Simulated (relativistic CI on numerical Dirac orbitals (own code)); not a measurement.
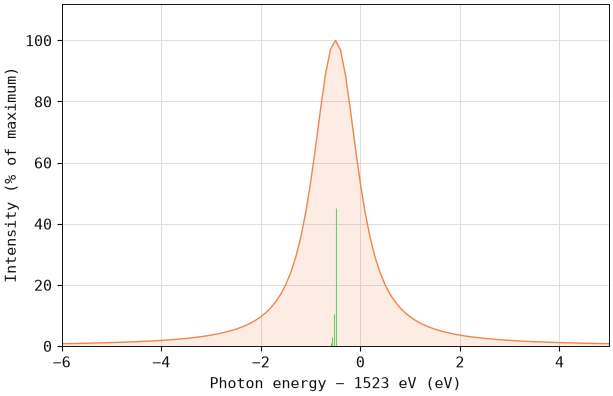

M₄,₅ X-ray absorption of Yb³⁺, [Xe] 4f¹³, in a field of D3d symmetry with B20 = 1,210, B40 = 560, B43 = −770, B60 = 300, B63 = −580, B66 = −520 cm⁻¹ (Wybourne parameters). Sticks are the strongest transitions, on a scale of their own. Multiplet model: relativistic Dirac–Coulomb–Breit theory, one configuration a step, Slater integrals scaled by 0.9, 300 K, Voigt broadening (Lorentzian 0.9 eV, Gaussian 0.4 eV full widths), computed with a radial Dirac CI code.

Question: What does the spectrum show?

Answer: The main maxima lie at 1522.5 eV (100), heights in % of the largest; the centroid is at 1522.5 eV. The lower edge holds 1.00 of the intensity (branching ratio, edges parted at 1546 eV), and the core spin-orbit splitting of the orbitals is 49.3 eV. The ground state has S = 0.50.

Known limits: free-ion energies, so absolute edge positions are off by a few eV from solids.
